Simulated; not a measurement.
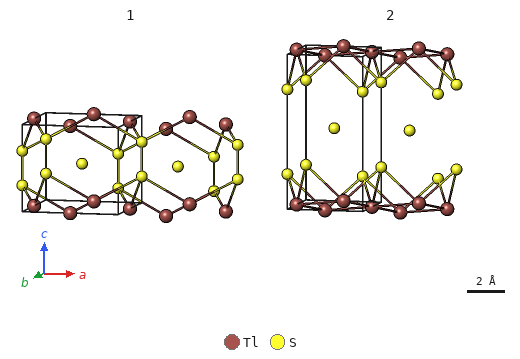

Two geometries of a crystal of Tl$_{2}$S$_{3}$ (a generated structure, set up in P4/mmm) (coarse preliminary run), drawn at one scale. One is the start of a relaxation, the other its converged end. The picture is a ball-and-stick view of the cell of the calculation, repeated 2 × 1 × 1 with one cell outlined, seen from a free direction.

Method: DFT PBE, scalar-relativistic, plane waves, PAW. (plane-wave cutoff 420 eV; k-point mesh 4 × 4 × 2; occupations gaussian; smearing width 0.1 eV; no spin polarisation; cell and atoms relaxed; force threshold 0.04 eV/Å; at most 70 steps)

Question: Which geometry has the lower energy?

Answer: Structure 1 is the relaxed one. The largest moves relative to the cell, 0.37 Å, are those of S atoms. Tl stays in place. The volume changes by −8.7 %, with a = b 4.300 → 5.474 Å (+27.3 %), c 8.651 → 4.871 Å (−43.7 %). Among the contacts that change: S–S 4.735 → 1.926 Å, Tl–Tl 3.040 → 3.871 Å, S–Tl 2.908 → 3.108 Å. New near contacts form: S–S (4.73 → 1.93 Å). Among the angles between lasting bonds that change: S–Tl–S 95.3° → 123.5°, Tl–S–Tl 95.3° → 123.5°, S–Tl–S 84.7° → 56.5°. The space group stays P4/mmm (No. 123). Over 16 accepted moves (18 points after the start) the energy falls by 3.864 eV per cell of the calculation. The largest force component goes from 0.11 to 0.0087 eV/Å. The pressure goes from −0.40 to 0.01 GPa. The SCF was repeated twice at an unchanged geometry on a basis and grid sized afresh for the cell, which shifted the energy by 0.105 eV per cell of the calculation at most.

Run time: the PBE cell relaxation behind this (5 atoms in its input) took 62 s on one thread of Arm Neoverse V1, with a peak memory of 0.38 GiB. The command was `dft run input.yaml --threads 1 --pin off --max-ram 2560MiB --backend cpu --events-out ev --progress --plain --runs-dir out`. The host was shared, and the program was a development build.
